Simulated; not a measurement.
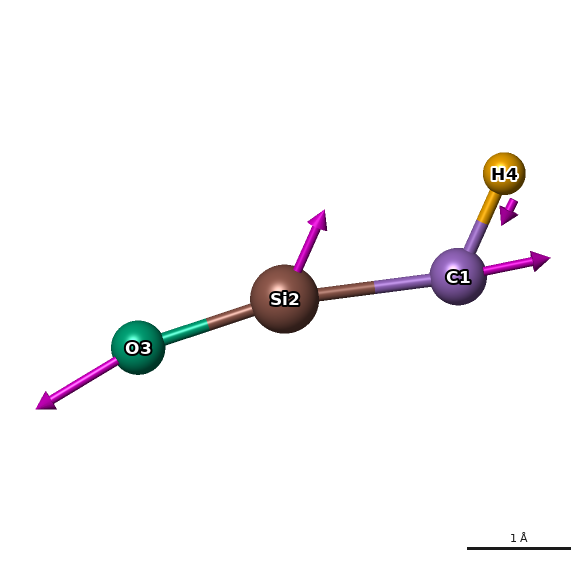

Arrows show the forces on the atoms, 0.6 Å of arrow for 1 eV/Å; forces under a tenth of the largest aren't drawn. Charge 0, doublet. Level of theory: revPBE-D4/def2-TZVPP.

Q: On which atom is the force largest, and how large is it?

A: On O3: 1.56 eV/Å.

Q: Which bond do the forces act along most?

A: Si2–O3, now 1.509 Å: the forces push its atoms apart, so a first step downhill lengthens it.

List the force components in the frame of the picture (x right, y up, z towards the viewer), in eV/Å.

| atom | Fx | Fy | Fz |
| --- | --- | --- | --- |
| C1 | 1.10 | 0.22 | −0.08 |
| Si2 | 0.45 | 1.01 | 0.17 |
| O3 | −1.34 | −0.81 | −0.04 |
| H4 | −0.21 | −0.43 | −0.04 |

Time and hardware: the revPBE-D4/def2-TZVPP run behind this (4 atoms in its input) took 1.4 s of wall time on 4 threads (processor not recorded). The program was a development build.
